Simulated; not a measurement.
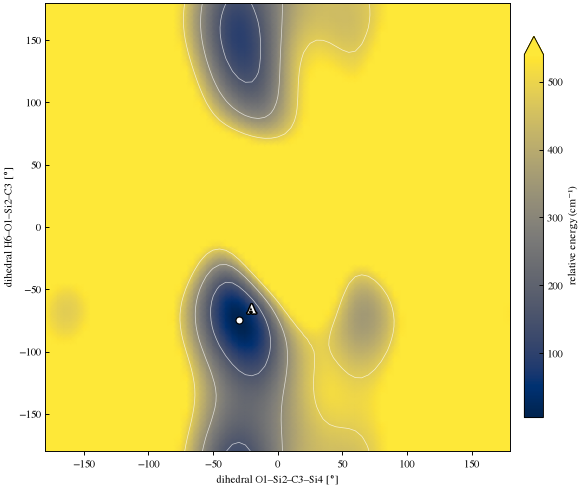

CH₇ClOSi₂, SMILES O[SiH2]C[SiH2]Cl. First axis: dihedral O1–Si2–C3–Si4. Second axis: dihedral H6–O1–Si2–C3. Nothing is relaxed (all other coordinates rigid). The grid has 15 × 15 points. Points are written as (first, second). All energies are given in cm⁻¹ relative to the relaxed molecule at the same level. Computed with an electronic-structure code, RKS PBE0-D4/def2-SVP.

Drawn: a smooth colour map with a few white contour lines, one colour for all values above the top of the scale, the point A. Between grid points the surface is interpolated.

Find the lowest pass out of the well at A.

Answer. The easiest path leads from the well at about (−30°, −75°) to the well at about (−30°, 150°), about 88 cm⁻¹ higher (on a rigid scan; wells that are mirror images or exchange like atoms can differ by this much). Its highest point lies about 210 cm⁻¹ above the bottom of the first well on the interpolated surface, at about (−25°, −145°). Seen from the upper well the barrier is about 126 cm⁻¹. The start is the relaxed structure and all else is held, so a fully relaxed path at this level can only be lower.

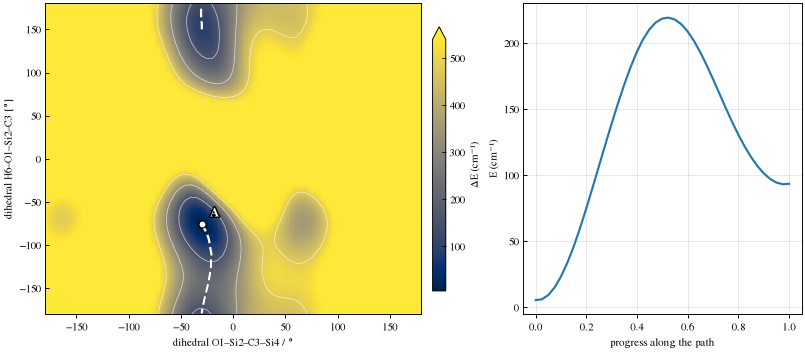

In the figure: a smooth colour map with a few white contour lines, a line along the lowest path, one colour for all values above the top of the scale, the energy along the path at the right. Between grid points the surface is interpolated.

Timing: the run behind this (12 atoms in its input) needed 45 min of wall time on one thread of Arm Neoverse N1. The command was `dft run input.yaml --threads 1 --pin off --max-ram 2560MiB --backend cpu --events-out ev --progress --plain --runs-dir out`. The host was shared with other jobs. The program was a development build.
